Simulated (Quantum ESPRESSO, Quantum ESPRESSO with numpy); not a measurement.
# Carriers in Cd2TeS (invented, CuAu-ordered zincblende type), part 6 of 7

Wanted: the gap, valleys, effective masses and constant-relaxation-time transport of Cd2TeS (invented, CuAu-ordered zincblende type).

Quantum ESPRESSO 7.5; DFT PBEsol, scalar-relativistic, plane waves, PseudoDojo norm-conserving pseudopotentials.

So far, gap on the ground-state mesh (eV): step 2 (a first look on a coarse mesh) 0.772; step 3 (relaxation) 0.430; step 4 (ground state) 0.430. The relaxed cell has a = 4.364, c = 6.131 Å (conventional setting).

## 7. Curvature at the band edges

The curvature is taken from levels at small steps around each extremum, in 13 directions and at two step lengths.

The input, bands.in:

```
&CONTROL
  verbosity = 'high'
  calculation = 'bands'
  prefix      = 'x'
  outdir      = './tmp'
  pseudo_dir  = './pseudo'
/
&SYSTEM
  nbnd = 41
  ibrav       = 0
  nat         = 4
  ntyp        = 3
  ecutwfc     = 102.0
  occupations = 'fixed'
/
&ELECTRONS
  diago_full_acc = .true.
  diago_thr_init = 1.0d-9
  conv_thr         = 1.0d-12
  mixing_beta      = 0.7
  electron_maxstep = 100
/
ATOMIC_SPECIES
 S      32.0600  S.upf
 Te    127.6000  Te.upf
 Cd    112.4140  Cd.upf
CELL_PARAMETERS angstrom
     4.364449337    0.000000000    0.000000000
     0.000000000    4.364449337    0.000000000
     0.000000000    0.000000000    6.130811564
ATOMIC_POSITIONS crystal
 S      0.000000000   0.000000000   0.000000000
 Te     0.500000000   0.500000000   0.500000000
 Cd     0.000000000   0.500000000   0.219785015
 Cd     0.500000000   0.000000000   0.780214985
K_POINTS crystal
 159
   0.000000000  0.000000000  0.000000000 1
   0.005556989  0.000000000  0.000000000 1
   0.000000000  0.005556989  0.000000000 1
   0.000000000  0.000000000  0.007805992 1
   0.003929385  0.003929385  0.000000000 1
   0.003929385 -0.003929385  0.000000000 1
   0.003929385  0.000000000  0.005519670 1
   0.003929385  0.000000000 -0.005519670 1
      [... 151 more points cut here ...]
```

The run is started by

```
> OMP_NUM_THREADS=1 mpirun -n 4 pw.x -nk 4 -in bands.in > bands.out
```

Output:

```text
[banner, memory and clock lines left out]
Program PWSCF v.7.5

     Atomic positions and unit cell read from directory:
     ./tmp/x.save/

     Message from routine setup:
     using ibrav=0 with symmetry is DISCOURAGED, use correct ibrav instead

     G-vector sticks info

     bravais-lattice index     =            0
     lattice parameter (alat)  =       8.2476  a.u.
     unit-cell volume          =     788.0858 (a.u.)^3
     number of atoms/cell      =            4
     number of atomic types    =            3
     number of electrons       =        62.00
     number of Kohn-Sham states=           41
     kinetic-energy cutoff     =     102.0000  Ry
     charge density cutoff     =     408.0000  Ry
     Exchange-correlation= PBESOL
                           (   1   4  10   8   0   0   0)

     celldm(1)=   8.247614  celldm(2)=   0.000000  celldm(3)=   0.000000
     celldm(4)=   0.000000  celldm(5)=   0.000000  celldm(6)=   0.000000

     crystal axes: (cart. coord. in units of alat)
               a(1) = (   1.000000   0.000000   0.000000 )
               a(2) = (   0.000000   1.000000   0.000000 )
               a(3) = (   0.000000   0.000000   1.404716 )

     reciprocal axes: (cart. coord. in units 2 pi/alat)
               b(1) = (  1.000000  0.000000  0.000000 )
               b(2) = (  0.000000  1.000000  0.000000 )
               b(3) = (  0.000000  0.000000  0.711888 )

     PseudoPot. # 1 for S  read from file:
     ./pseudo/S.upf
     Pseudo is Norm-conserving + core correction, Zval =  6.0
     Using radial grid of 1146 points,  6 beta functions with:
                l(1) =   0
                l(2) =   0
                l(3) =   1
                l(4) =   1
                l(5) =   2
                l(6) =   2

     PseudoPot. # 2 for Te read from file:
     ./pseudo/Te.upf
     Pseudo is Norm-conserving + core correction, Zval = 16.0
     Using radial grid of 1294 points,  6 beta functions with:
                l(1) =   0
                l(2) =   0
                l(3) =   1
                l(4) =   1
                l(5) =   2
                l(6) =   2

     PseudoPot. # 3 for Cd read from file:
     ./pseudo/Cd.upf
     Pseudo is Norm-conserving + core correction, Zval = 20.0
     Using radial grid of 1368 points,  6 beta functions with:
                l(1) =   0
                l(2) =   0
                l(3) =   1
                l(4) =   1
                l(5) =   2
                l(6) =   2

     atomic species   valence    mass     pseudopotential
     S                 6.00    32.06000     S ( 1.00)
     Te               16.00   127.60000     Te( 1.00)
     Cd               20.00   112.41400     Cd( 1.00)

      8 Sym. Ops. (no inversion) found

   Cartesian axes

     site n.     atom                  positions (alat units)
         1        S      tau(   1) = (   0.0000000   0.0000000   0.0000000  )
         2        Te     tau(   2) = (   0.5000000   0.5000000   0.7023580  )
         3        Cd     tau(   3) = (   0.0000000   0.5000000   0.3087355  )
         4        Cd     tau(   4) = (   0.5000000   0.0000000   1.0959804  )

   Crystallographic axes

     site n.     atom                  positions (cryst. coord.)
         1        S      tau(   1) = (  0.0000000  0.0000000  0.0000000  )
         2        Te     tau(   2) = (  0.5000000  0.5000000  0.5000000  )
         3        Cd     tau(   3) = (  0.0000000  0.5000000  0.2197850  )
         4        Cd     tau(   4) = (  0.5000000  0.0000000  0.7802150  )

     number of k points=   159
                       cart. coord. in units 2pi/alat
        k(    1) = (   0.0000000   0.0000000   0.0000000), wk =   0.0125786
        k(    2) = (   0.0055570   0.0000000   0.0000000), wk =   0.0125786
        k(    3) = (   0.0000000   0.0055570   0.0000000), wk =   0.0125786
        k(    4) = (   0.0000000   0.0000000   0.0055570), wk =   0.0125786
        k(    5) = (   0.0039294   0.0039294   0.0000000), wk =   0.0125786
        k(    6) = (   0.0039294  -0.0039294   0.0000000), wk =   0.0125786
        [...]

                       cryst. coord.
        k(    1) = (   0.0000000   0.0000000   0.0000000), wk =   0.0125786
        k(    2) = (   0.0055570   0.0000000   0.0000000), wk =   0.0125786
        k(    3) = (   0.0000000   0.0055570   0.0000000), wk =   0.0125786
        k(    4) = (   0.0000000   0.0000000   0.0078060), wk =   0.0125786
        k(    5) = (   0.0039294   0.0039294   0.0000000), wk =   0.0125786
        k(    6) = (   0.0039294  -0.0039294   0.0000000), wk =   0.0125786
        [...]

     Dense  grid:   109795 G-vectors     FFT dimensions: (  54,  54,  75)

     Dynamical RAM for                 wfc:       8.58 MB

     Dynamical RAM for     wfc (w. buffer):       8.58 MB

     Dynamical RAM for           str. fact:       5.03 MB

     Dynamical RAM for           local pot:       0.00 MB

     Dynamical RAM for          nlocal pot:      15.06 MB

     Dynamical RAM for                qrad:       4.86 MB

     Dynamical RAM for          rho,v,vnew:      10.03 MB

     Dynamical RAM for           G-vectors:       7.12 MB

     Dynamical RAM for          h,s,v(r/c):       0.31 MB

     Dynamical RAM for          <psi|beta>:       0.05 MB

     Dynamical RAM for                 psi:      17.15 MB

     Dynamical RAM for                hpsi:      17.15 MB

     Dynamical RAM for      wfcinit/wfcrot:      17.19 MB

     The potential is recalculated from file :
     ./tmp/x.save/charge-density

     Starting wfcs are   33 randomized atomic wfcs +    8 random wfcs

     Band Structure Calculation
     Davidson diagonalization with overlap

     Computing kpt #:     1  of    40 on this pool

     Computing kpt #:     2  of    40 on this pool

     Computing kpt #:     3  of    40 on this pool

     Computing kpt #:     4  of    40 on this pool

     Computing kpt #:     5  of    40 on this pool

     Computing kpt #:     6  of    40 on this pool

     Computing kpt #:     7  of    40 on this pool

     Computing kpt #:     8  of    40 on this pool

     Computing kpt #:     9  of    40 on this pool

     Computing kpt #:    10  of    40 on this pool

     Computing kpt #:    11  of    40 on this pool

     Computing kpt #:    12  of    40 on this pool

     Computing kpt #:    13  of    40 on this pool

     Computing kpt #:    14  of    40 on this pool

     Computing kpt #:    15  of    40 on this pool

     Computing kpt #:    16  of    40 on this pool

[...]
Computing kpt #:    33  of    40 on this pool

     Computing kpt #:    34  of    40 on this pool

     Computing kpt #:    35  of    40 on this pool

     Computing kpt #:    36  of    40 on this pool

     Computing kpt #:    37  of    40 on this pool

     Computing kpt #:    38  of    40 on this pool

     Computing kpt #:    39  of    40 on this pool

     Computing kpt #:    40  of    40 on this pool

     ethr =  1.00E-09,  avg # of iterations = 31.4

     End of band structure calculation

          k = 0.0000 0.0000 0.0000 ( 13757 PWs)   bands (ev):

   -94.3861 -94.3861 -55.5010 -55.5010 -55.4832 -55.4828 -55.4531 -55.4531
   -28.3622 -28.3608 -28.3608 -28.3284 -28.3193  -5.0456  -3.3867  -0.7139
    -0.7139  -0.6983  -0.5316  -0.4585  -0.4585  -0.3613  -0.3605  -0.2890
     0.1450   3.1658   5.2233   5.2233   7.2519   7.4814   7.4814   7.9114
    10.4220  10.5904  12.7891  12.8094  12.8094  16.1296  16.2212  16.8495
    16.8495

          k = 0.0056 0.0000 0.0000 ( 13749 PWs)   bands (ev):

   -94.3861 -94.3861 -55.5010 -55.5010 -55.4832 -55.4828 -55.4531 -55.4531
   -28.3622 -28.3608 -28.3608 -28.3284 -28.3193  -5.0456  -3.3866  -0.7139
    -0.7138  -0.6983  -0.5316  -0.4585  -0.4585  -0.3613  -0.3605  -0.2891
     0.1450   3.1658   5.2226   5.2235   7.2516   7.4768   7.4813   7.9156
    10.4230  10.5911  12.7896  12.8089  12.8096  16.1309  16.2201  16.8473
    16.8487

          k = 0.0000 0.0056 0.0000 ( 13749 PWs)   bands (ev):

   -94.3861 -94.3861 -55.5010 -55.5010 -55.4832 -55.4828 -55.4531 -55.4531
   -28.3622 -28.3608 -28.3608 -28.3284 -28.3193  -5.0456  -3.3866  -0.7139
    -0.7138  -0.6983  -0.5316  -0.4585  -0.4585  -0.3613  -0.3605  -0.2891
     0.1450   3.1658   5.2226   5.2235   7.2516   7.4768   7.4813   7.9156
    10.4230  10.5911  12.7896  12.8089  12.8096  16.1309  16.2201  16.8473
    16.8487

          k = 0.0000 0.0000 0.0056 ( 13741 PWs)   bands (ev):

   -94.3861 -94.3861 -55.5010 -55.5010 -55.4832 -55.4828 -55.4531 -55.4531
   -28.3622 -28.3608 -28.3608 -28.3284 -28.3193  -5.0456  -3.3867  -0.7139
    -0.7139  -0.6983  -0.5316  -0.4585  -0.4585  -0.3613  -0.3605  -0.2890
     0.1447   3.1663   5.2235   5.2235   7.2485   7.4810   7.4810   7.9149
    10.4223  10.5906  12.7881  12.8099  12.8099  16.1306  16.2205  16.8483
    16.8483

     [... levels at further points cut ...]
          k = 0.0321-0.5321-0.3880 ( 13719 PWs)   bands (ev):

   -94.3861 -94.3861 -55.5011 -55.5010 -55.4830 -55.4830 -55.4532 -55.4531
   -28.3619 -28.3612 -28.3609 -28.3275 -28.3196  -4.8791  -3.2402  -0.6589
    -0.6306  -0.5951  -0.5848  -0.3511  -0.3411  -0.3297  -0.3189  -0.0167
     0.0108   2.6485   3.0981   5.8322   6.4026   6.5634   7.1710   9.1385
    10.1620  12.9856  13.1374  13.3217  13.4791  13.8852  15.1744  16.4341
    16.9607

     XML data file, pseudopotentials, collected wavefunctions
```

The job ended after 3 min (4 MPI ranks of Arm Neoverse V2, shared host; peak memory 0.13 GiB; 12 min of CPU time).

This step gave:

```
gap                             : 0.4301 eV
least direct gap at the extrema : 0.4301 eV
```

Principal masses from central differences at 0.008 and 0.03 1/Å; none where several bands meet, where no mass tensor could be fitted or where the gap at the point is too small for a parabola; 0.04 and 0.08 1/Å away from Γ, extrapolated to zero step, since the plane-wave count jumps with k. Band extrema:

| band | point | k1 | k2 | k3 | valleys in the zone | degeneracy | E - E_VBM (eV) | direct gap there (eV) | m1 (m_e) | m2 (m_e) | m3 (m_e) | DOS mass of one valley (m_e) | conductivity mass (m_e) | non-parabolicity (1/eV) |
| --- | --- | --- | --- | --- | --- | --- | --- | --- | --- | --- | --- | --- | --- | --- |
| conduction | Γ | 0 | 0 | 0 | 1 | 1 | 0.4301 | 0.4301 | 0.0585 | 0.0585 | 0.0697 | 0.062 | 0.0618 | 2 |
| valence | Γ | 0 | 0 | 0 | 1 | 2 | 0 | 0.4301 | - | - | - | - | - | - |
| valence | R | 0 | -0.5 | -0.5 | 2 | 1 | -0.2581 | 1.832 | 0.161 | 2.11 | 7.59 | 1.37 | 0.44 | - |

Cartesian directions of the cell. Directional masses, by row:

| band | point | branch from the edge | offset from the edge (eV) | m along 100 (m_e) | m along 010 (m_e) | m along 001 (m_e) | m along 110 (m_e) | m along 101 (m_e) | m along 011 (m_e) | m along 111 (m_e) |
| --- | --- | --- | --- | --- | --- | --- | --- | --- | --- | --- |
| conduction | Γ | 1 | 0 | 0.0585 | 0.0585 | 0.0697 | 0.0585 | 0.0636 | 0.0636 | 0.0618 |
| valence | Γ | 1 | 0 | 4.63 | 4.63 | 0.757 | 0.553 | 1.3 | 1.3 | 0.607 |
| valence | Γ | 2 | 0 | 0.0531 | 0.0531 | 0.757 | 0.058 | 0.0999 | 0.0999 | 0.0842 |
| valence | R | 1 | 0 | 0.161 | 2.12 | 7.53 | 0.299 | 0.315 | 3.31 | 0.44 |

Band alignment, in eV, zero at the valence-band maximum:

|  | energy (eV) |
| --- | --- |
| conduction Γ | 0.43 |
| valence Γ | 0.00 |
| valence Γ | 0.00 |
| valence R | -0.26 |

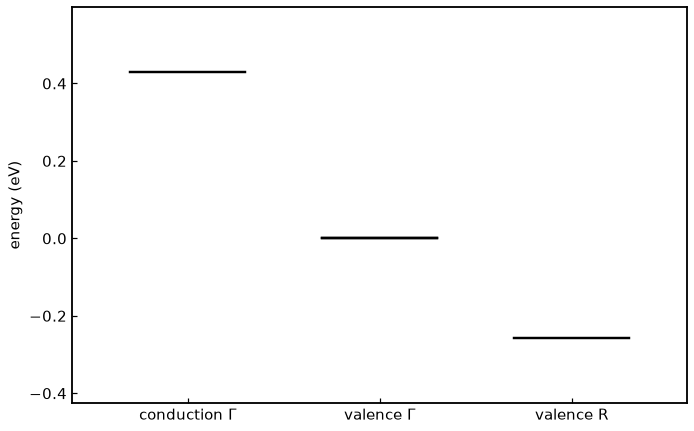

Band alignment.

The refined gap is 0.430 eV, within a few meV of the value on the ground-state mesh. Spin–orbit coupling is left out, and with these heavy atoms it can move the edges and change the masses.

## 8. Transport from the interpolated bands

Boltzmann transport with one relaxation time: doping only moves the chemical potential, and τ drops out of the Seebeck and Hall coefficients.

This step: DFT PBEsol, scalar-relativistic, plane waves, PseudoDojo norm-conserving pseudopotentials (Quantum ESPRESSO with numpy post-processing).

This step gave:

```yaml
hole_density_of_states_mass_at_300_k: 1.45 m_e, all valleys
electron_density_of_states_mass_at_300_k: 0.0824 m_e, all valleys; rough where light
gap_used: 0.4301 eV
```

(Continued in part 7 of 7.)

[Launcher and loader lines and one remark on files are left out of these logs.]

[Logs are printed without paths, hosts, clocks, repeated set-up lines and the standing remarks that a program may print on its own settings, such as how far it seeks lower states.]

[Hosts, paths, dates, database ids (printed as entryN), source tags and the programs' standing remarks are cut or masked in the printed files.]
